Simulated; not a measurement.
# Single-point calculation of CoRu2

System: CoRu2 (P6₃/mmc, 6 atoms in the cell).
Method: DFT PBE, scalar-relativistic, plane waves, PAW, spin-polarised.

The structure was made by a generator, so it may or may not be a known phase. Figures and captions count atoms from 1; the log counts them from 0 in places.

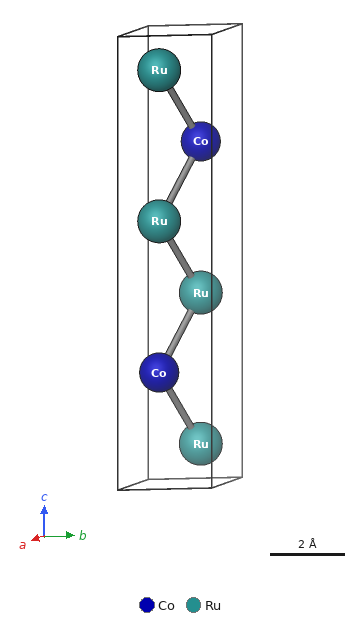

The structure as given in the input (ball-and-stick view of the cell of the calculation, seen slightly off an axis).

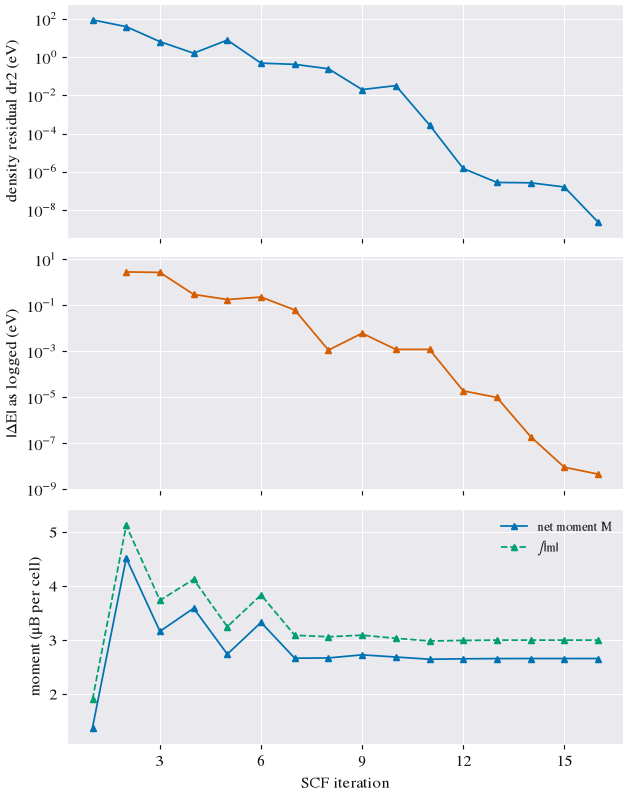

Convergence of the self-consistent field: density residual dr2, size of the energy change and magnetic moment against the SCF iteration. The residual comes down, with one marked jump up, by a factor of about 5, at step 5. The net moment goes from 1.4 to 2.6 μB per cell, with excursions between 1.4 and 4.5 on the way.

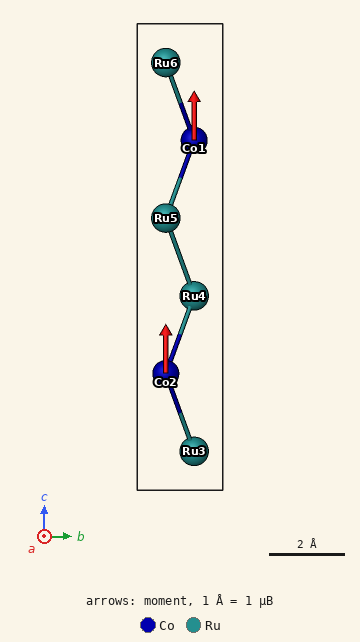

Magnetic moments of the sites as red arrows (ball-and-stick view of the cell of the calculation, along the a axis; atoms are numbered from 1 in the order of the input); small moments hardly show. The run is collinear, so the axis drawn is arbitrary. Site moments: Co1, Co2 (1.34 μB). They are counted near the atoms and needn't add up to the moment of the cell.

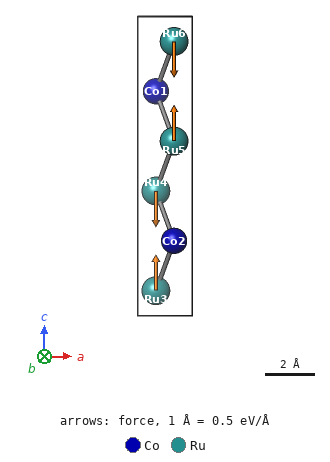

Forces on the atoms as orange arrows (ball-and-stick view of the cell of the calculation, along the b axis; atoms are numbered from 1 in the order of the input). The largest act on all 4 Ru atoms (0.76 eV/Å). The geometry is not a stationary point of this energy.

These pictures come from the run below.

## Input
```yaml
crystal:
  lattice:
    - [2.6254761, 0.0, 0.0]
    - [-1.31273805, 2.273729, 0.0]
    - [0.0, 0.0, 12.4643645]
  atoms:
    - { symbol: Co, position: [0.33333333, 0.66666667, 0.75], spin: 3.0 }
    - { symbol: Co, position: [0.66666667, 0.33333333, 0.25], spin: 3.0 }
    - { symbol: Ru, position: [0.33333333, 0.66666667, 0.08333333] }
    - { symbol: Ru, position: [0.33333333, 0.66666667, 0.41666667] }
    - { symbol: Ru, position: [0.66666667, 0.33333333, 0.58333333] }
    - { symbol: Ru, position: [0.66666667, 0.33333333, 0.91666667] }
basis:
  ecutwfc: 420
kpoints:
  mp_grid: { grid: [6, 6, 2] }
hamiltonian:
  xc: pbe
scf:
  occupations: { method: gaussian, width: 0.1 }
  lower_state_search: "off"
output:
  forces: true
  stress: true
  eigenvalues: true
  populations: true
magnetization:
  spin_polarized: true
```

Launch command:
```bash
dft run input.yaml --threads 1 --pin off --max-ram 2560MiB --backend cpu --events-out ev --progress --plain --runs-dir out
```

## What the program printed
```
Engine: dft, aarch64-unknown-linux-gnu
Pseudopotentials: kind: paw
Pseudopotential: Co, paw, valence charge 17, recommended cutoff 420 eV (normal), Co.paw
Pseudopotential: Ru, paw, valence charge 16, recommended cutoff 420 eV (normal), Ru.paw
Functional definition: PBE
  parameter kappa = 0.804
  parameter beta = 0.06672455060314922
  exchange = pbe_x(kappa = kappa, mu = beta*pi^2/3)
  correlation = pbe_c(beta = beta)
Crystal: 6 atoms, lattice volume = 74.408 Å³
Basis set: ecut = 420 eV, 1475 PW (Γ), exchange–correlation on 36×36×180 points (8 copies of the dense FFT grid, shifted against one another)
Bands: 63, of which v1, the nominal top of the filled ones, is band 49 counted from 1 (48 counted from 0)
Symmetry: 24 space group operations
Space group: P63/mmc (ITA 194), of the structure as read, at distance tolerance 4.2e-5 Å
Magnetic group: BNS 194.263 (UNI 1493), of the structure as read, at distance tolerance 4.2e-5 Å
k-points: 14 of 72
Non-local potential: Co, projectors of the file, l = 0: 3, l = 1: 2, l = 2: 3, l = 3: 1
Non-local potential: Ru, projectors of the file, l = 0: 3, l = 1: 2, l = 2: 2, l = 3: 1
PAW form: soft (Blöchl's): semilocal exchange-correlation on the pseudo side does not see the compensation charge
PAW one-centre angular grid: Co, 590 points (default); XC on 64 Gauss nodes
PAW one-centre angular grid: Ru, 590 points (default); XC on 64 Gauss nodes
Initial density: superposition of atomic densities (chi_scale 0.1, normalization cell)
Starting moments: Σ|m| = 6 μB on 2 of 6 sites
Initial wavefunctions: pseudopotential atomic-orbital guess
Functional: x = pbe(κ = 0.804, μ = 0.2195149727645171), c = pbe(β = 0.06672455060314922)
SCF iter   1: F=—  HF=-33772.063329 eV  |F-HF|=—  |Δ(HF+E_count)|=         —  Δρ=2.73e-1 (↑9.49e-2 ↓2.73e-1)  dr2=9.00e1  dr2_m=1.59e1  M=1.368 μB ∫|m|=1.891 μB  β_m=0.30  ethr=3.10e-3  ⟨swp⟩=6.2  Hψ=5739  notcnv=0  defer=6
preconditioner: auto → Kerker (q_TF=auto, 2.856 Å⁻¹)  [metal: Δε(μ)=0.085 eV  Ē_g=7.809 eV  σ=0.100 eV  W_gap=0.44  n_scr=28 (ndim 8)  ℏωp=30.4 eV  f_vac=0.000  D(μ)=4.61/eV (n_scr^D=54)]
spin=Collinear: Kerker preconditioning applied to the charge; magnetization (m = ρ↑ − ρ↓) channel mixes plain (no charge-response kernel on spin).
SCF iter   2: F=—  HF=-33769.197822 eV  |F-HF|=—  |Δ(HF+E_count)|=    2.87e0  Δρ=1.67e-1 (↑1.67e-1 ↓1.03e-1)  dr2=3.98e1  dr2_m=8.04e-1  M=4.508 μB ∫|m|=5.113 μB  β_m=0.30  ethr=3.10e-3  ⟨swp⟩=2.9  Hψ=3825  notcnv=0  defer=155
SCF iter   3: F=—  HF=-33766.469873 eV  |F-HF|=—  |Δ(HF+E_count)|=    2.73e0  Δρ=9.64e-2 (↑7.90e-2 ↓9.64e-2)  dr2=6.56e0  dr2_m=4.49e0  M=3.152 μB ∫|m|=3.725 μB  β_m=0.30  ethr=3.10e-3  ⟨swp⟩=2.4  Hψ=3697  notcnv=0  defer=142
Mixer restart at iter 3: flushing history
spin-set hold released at iteration 3 (the charge has settled, or the pull on large starting moments outlasts its swing): the magnetisation degrees of freedom join the quasi-Newton model from the next iteration; the mixer history was flushed
SCF iter   4: F=—  HF=-33766.169344 eV  |F-HF|=—  |Δ(HF+E_count)|=   3.01e-1  Δρ=6.92e-2 (↑6.92e-2 ↓2.60e-2)  dr2=1.62e0  dr2_m=1.23e0  M=3.579 μB ∫|m|=4.116 μB  β_m=0.42  ethr=3.10e-3  ⟨swp⟩=2.0  Hψ=2258  notcnv=0  defer=139
SCF iter   5: F=—  HF=-33766.349501 eV  |F-HF|=—  |Δ(HF+E_count)|=   1.80e-1  Δρ=9.89e-2 (↑2.55e-2 ↓9.89e-2)  dr2=7.88e0  dr2_m=2.27e0  M=2.729 μB ∫|m|=3.238 μB  β_m=0.27  ethr=1.66e-3  ⟨swp⟩=2.2  Hψ=2621  notcnv=0  defer=141  recentre
SCF iter   6: F=—  HF=-33766.118064 eV  |F-HF|=—  |Δ(HF+E_count)|=   2.31e-1  Δρ=3.97e-2 (↑3.97e-2 ↓1.28e-2)  dr2=4.89e-1  dr2_m=3.95e-1  M=3.317 μB ∫|m|=3.826 μB  β_m=0.47  ethr=1.66e-3  ⟨swp⟩=2.1  Hψ=2534  notcnv=0  defer=153
SCF iter   7: F=—  HF=-33766.181595 eV  |F-HF|=—  |Δ(HF+E_count)|=   6.35e-2  Δρ=1.92e-2 (↑4.01e-3 ↓1.92e-2)  dr2=4.22e-1  dr2_m=4.47e-2  M=2.654 μB ∫|m|=3.079 μB  β_m=0.74  ethr=4.99e-4  ⟨swp⟩=2.0  Hψ=2537  notcnv=0  defer=153
SCF iter   8: F=—  HF=-33766.182727 eV  |F-HF|=—  |Δ(HF+E_count)|=   1.13e-3  Δρ=1.45e-2 (↑2.93e-3 ↓1.45e-2)  dr2=2.49e-1  dr2_m=2.58e-2  M=2.659 μB ∫|m|=3.051 μB  β_m=0.87  ethr=4.31e-4  ⟨swp⟩=1.1  Hψ=1871  notcnv=0  defer=151
SCF iter   9: F=—  HF=-33766.176583 eV  |F-HF|=—  |Δ(HF+E_count)|=   6.14e-3  Δρ=3.35e-3 (↑3.35e-3 ↓1.64e-3)  dr2=2.02e-2  dr2_m=5.44e-4  M=2.716 μB ∫|m|=3.080 μB  β_m=0.93  ethr=2.54e-4  ⟨swp⟩=1.6  Hψ=1733  notcnv=0  defer=151
SCF iter  10: F=—  HF=-33766.177793 eV  |F-HF|=—  |Δ(HF+E_count)|=   1.21e-3  Δρ=3.68e-3 (↑2.52e-3 ↓3.68e-3)  dr2=3.25e-2  dr2_m=2.71e-4  M=2.676 μB ∫|m|=3.023 μB  β_m=0.93  ethr=2.06e-5  ⟨swp⟩=1.1  Hψ=1730  notcnv=0  defer=151
SCF iter  11: F=—  HF=-33766.176581 eV  |F-HF|=—  |Δ(HF+E_count)|=   1.21e-3  Δρ=7.80e-4 (↑2.92e-4 ↓7.80e-4)  dr2=2.82e-4  dr2_m=1.82e-4  M=2.635 μB ∫|m|=2.973 μB  β_m=0.52  ethr=2.06e-5  ⟨swp⟩=1.2  Hψ=1656  notcnv=0  defer=151
SCF iter  12: F=—  HF=-33766.176600 eV  |F-HF|=—  |Δ(HF+E_count)|=   1.90e-5  Δρ=1.58e-4 (↑1.58e-4 ↓1.30e-4)  dr2=1.49e-6  dr2_m=1.35e-5  M=2.643 μB ∫|m|=2.983 μB  β_m=0.68  ethr=2.88e-7  ⟨swp⟩=1.9  Hψ=1819  notcnv=0  defer=151
SCF iter  13: F=—  HF=-33766.176609 eV  |F-HF|=—  |Δ(HF+E_count)|=   9.77e-6  Δρ=2.40e-5 (↑2.03e-5 ↓2.40e-5)  dr2=2.77e-7  dr2_m=2.40e-7  M=2.647 μB ∫|m|=2.989 μB  β_m=0.84  ethr=1.52e-9  ⟨swp⟩=2.2  Hψ=3035  notcnv=0  defer=151
SCF iter  14: F=—  HF=-33766.176609 eV  |F-HF|=—  |Δ(HF+E_count)|=   1.93e-7  Δρ=1.41e-5 (↑3.74e-6 ↓1.41e-5)  dr2=2.65e-7  dr2_m=2.45e-8  M=2.648 μB ∫|m|=2.989 μB  β_m=0.92  ethr=1.02e-10  ⟨swp⟩=11.1  Hψ=7570  notcnv=0
SCF iter  15: F=—  HF=-33766.176609 eV  |F-HF|=—  |Δ(HF+E_count)|=   8.96e-9  Δρ=1.04e-5 (↑3.67e-6 ↓1.04e-5)  dr2=1.60e-7  dr2_m=8.41e-9  M=2.648 μB ∫|m|=2.989 μB  β_m=0.87  ethr=2.70e-10  ⟨swp⟩=1.0  Hψ=1613  notcnv=0
SCF iter  16: F=-33766.176609 eV  HF=-33766.176609 eV  |F-HF|=2.26e-9  |Δ(HF+E_count)|=   4.50e-9  Δρ=1.03e-6 (↑1.03e-6 ↓7.65e-7)  dr2=2.33e-9  dr2_m=5.99e-11  M=2.648 μB ∫|m|=2.989 μB  ethr=1.02e-10  ⟨swp⟩=3.0  Hψ=4570  notcnv=0
SCF 1 converged in 16 iterations: F = -33766.176609 eV  dr2 = 2.33e-9
  greatest PAW one-centre occupation: 1.001 electrons in one spin orbital (limit 2), on the Co atom at site 1 (counted from 0), in its partial waves of l = 1
SCF converged after 16 iterations
Magnetization: 2.6477 μB (50.3239 up, 47.6761 down)
Absolute magnetization: 2.9909 μB (∫|ρ↑−ρ↓|, with the PAW one-centre terms)
Spin contamination: 0.2211 ħ² per cell (⟨S²⟩ above its minimum at these occupations)
Per-site moments (μB) at R_I (Å): [(1.3371838580168796, 1.0607968732657225), (1.33718385801688, 1.0607968732657227), (0.021327451112540217, 1.0607968317316316), (0.021327451112540304, 1.0607968317316316), (0.021327451112540814, 1.0607968317316316), (0.02132745111254115, 1.0607968317316316)]
Free energy (F): -33766.176609 eV
Harris-Foulkes:  -33766.176609 eV  (|F-HF|=2.26e-9)
Internal energy: -33766.135806 eV  (E = F + TS)
E sigma→0 (E₀):  -33766.156208 eV
Entropy (-TS):   -0.040804 eV (-6.801 meV/atom)
Fermi energy:    22.809254 eV
--- Per-component energies (eV) ---
  E_band       = -620.336228
  E_kinetic    = 2971.947024
  E_local      = -10728.887995  (includes V_loc(G=0)·N_el)
  E_nonlocal   = 2281.256521
  E_hartree    = 4045.151106
  E_xc         = -1083.271094
  E_vxc        = -1371.469275  (∫ρ·V_xc dr)
  E_paw        = -16873.152467  (= ΣΔE_a)
  E_vpaw       = -1863.487622  (= ΣTr[D̂ρ^β])
  E_aug_tail   = -0.000614  (compensation charges beyond the density's cutoff)
  E_ewald      = -14379.178286
  E_smearing   = -0.040804  (= −TS)
  E_closure    = -0.000000  (closes the sum)
  Σ components = -33766.176609   (vs F -33766.176609, Δ=0.00e0)
--- Forces (eV/Å), atoms counted from 1 ---
  atom   1  Co    -0.00000000    -0.00000000     0.00000000
  atom   2  Co     0.00000000     0.00000000    -0.00000000
  atom   3  Ru    -0.00000000     0.00000000     0.76103388
  atom   4  Ru     0.00000000     0.00000000    -0.76103388
  atom   5  Ru    -0.00000000     0.00000000     0.76103388
  atom   6  Ru     0.00000000     0.00000000    -0.76103388
  max |Σ_I F_I| component: 1.85e-17 eV/Å
--- Stress (GPa, compression-positive) ---
       17.114584       0.000000      -0.000000
        0.000000      17.114584       0.000000
       -0.000000       0.000000       9.186464
  P = ⅓ Tr σ = 14.4719 GPa (144.719 kbar)
--- Band table (eV; the first three rows and the last of 28) ---
  k-point 0 ↑: bands = ["-73.0630", "-73.0630", "-50.4888", "-50.4885", "-50.3400", "-50.3397", "-36.3445", "-36.3444", "-36.2416", "-36.2416", "-36.2416", "-36.2416", "-20.7918", "-20.7843", "-20.0230", "-20.0151", "-19.9349", "-19.9349", "-19.9349", "-19.9349", "-19.8229", "-19.8229", "-19.8228", "-19.8228", "14.3210", "15.4335", "15.4664", "16.3185", "16.5092", "17.1750", "19.6712", "19.6964", "19.6964", "19.9225", "19.9225", "19.9540", "19.9540", "19.9854", "20.0935", "20.0935", "20.2194", "20.3894", "20.3894", "20.6433", "20.6433", "20.8843", "20.9727", "21.0796", "21.0796", "21.5907", "21.5907", "22.4828", "22.4828", "22.8698", "22.8698", "23.6900", "23.8380", "23.8380", "23.8888", "23.8888", "31.9771", "34.7057", "37.4693"]
  k-point 1 ↑: bands = ["-73.0630", "-73.0630", "-50.4886", "-50.4886", "-50.3399", "-50.3399", "-36.3445", "-36.3445", "-36.2416", "-36.2416", "-36.2416", "-36.2416", "-20.7881", "-20.7881", "-20.0191", "-20.0191", "-19.9349", "-19.9349", "-19.9349", "-19.9349", "-19.8229", "-19.8229", "-19.8229", "-19.8229", "14.6294", "14.6294", "16.1869", "16.1869", "16.8137", "16.8137", "19.7851", "19.7851", "19.7851", "19.7851", "19.8360", "19.8360", "20.0248", "20.0248", "20.0248", "20.0248", "20.1217", "20.1217", "20.5276", "20.5276", "20.5276", "20.5276", "21.3179", "21.3179", "21.3179", "21.3179", "22.6950", "22.6950", "22.7045", "22.7045", "22.7045", "22.7045", "23.8645", "23.8645", "23.8645", "23.8645", "33.1719", "33.1719", "37.6180"]
  k-point 2 ↑: bands = ["-73.0586", "-73.0586", "-50.4419", "-50.4416", "-50.3104", "-50.3102", "-36.3400", "-36.3400", "-36.2759", "-36.2759", "-36.2501", "-36.2501", "-20.7293", "-20.7245", "-20.2466", "-20.2436", "-20.0625", "-20.0612", "-20.0063", "-20.0061", "-19.9692", "-19.9660", "-19.8702", "-19.8701", "15.2794", "16.1372", "16.3996", "17.1187", "17.1931", "17.8657", "18.9057", "18.9276", "19.2398", "19.3663", "19.5367", "19.5720", "19.8440", "20.1072", "20.3273", "20.3762", "20.3799", "20.5927", "20.6526", "20.7192", "20.7218", "20.7859", "20.7868", "20.9430", "21.2099", "21.2527", "21.7222", "22.1193", "22.2450", "22.4514", "22.8665", "23.9025", "23.9819", "24.1639", "25.1375", "27.5526", "32.0550", "35.5925", "37.6334"]
  k-point 13 ↓: bands = ["-71.4459", "-71.4459", "-50.2178", "-50.2178", "-50.2176", "-50.2176", "-34.8527", "-34.8527", "-34.7380", "-34.7380", "-34.7367", "-34.7367", "-20.6704", "-20.6704", "-20.6696", "-20.6696", "-20.6676", "-20.6676", "-20.4240", "-20.4240", "-20.0995", "-20.0995", "-20.0984", "-20.0984", "17.3965", "17.3965", "18.2315", "18.2315", "18.2468", "18.2468", "18.7570", "18.7570", "19.0980", "19.0980", "19.2189", "19.2189", "19.6269", "19.6269", "20.6835", "20.6835", "20.8836", "20.8836", "21.6172", "21.6172", "22.1490", "22.1490", "23.3907", "23.3907", "23.5110", "23.5110", "23.8992", "23.8992", "23.9913", "23.9913", "28.7886", "28.7886", "29.2217", "29.2217", "29.9832", "29.9832", "31.2949", "31.2949", "33.0273"]
--- Löwdin populations: 6 sites ---
  site symbol       q [e]    m [muB]
     0     Co     16.6323     1.3227
     1     Co     16.6323     1.3227
     2     Ru     15.9987     0.0150
     3     Ru     15.9987     0.0150
     4     Ru     15.9987     0.0150
     5     Ru     15.9987     0.0150
  spilling = 0.007556 (of n_electrons = 98.000000)
```

## Summary

| quantity | value |
| --- | --- |
| outcome | converged |
| space group (tolerance 0.01 Å) | P6₃/mmc (194) |
| electrons treated | 98 |
| free energy | −33766.1766 eV |
| Fermi energy | 22.809 eV |
| gap on the k-point mesh | none (metallic) |
| net moment of the cell | 2.65 μB |
| integrated absolute moment | 2.99 μB |
| pressure | 14.47 GPa |
| largest force (length of the vector) | 0.761 eV/Å |
| hardware | 1 thread of Arm Neoverse V1, 24 GiB of memory available, shared host |
| wall time | 14 s |
| peak memory | 0.42 GiB |

The cell is under a pressure of 14.5 GPa at this level, so it is not at its equilibrium volume.
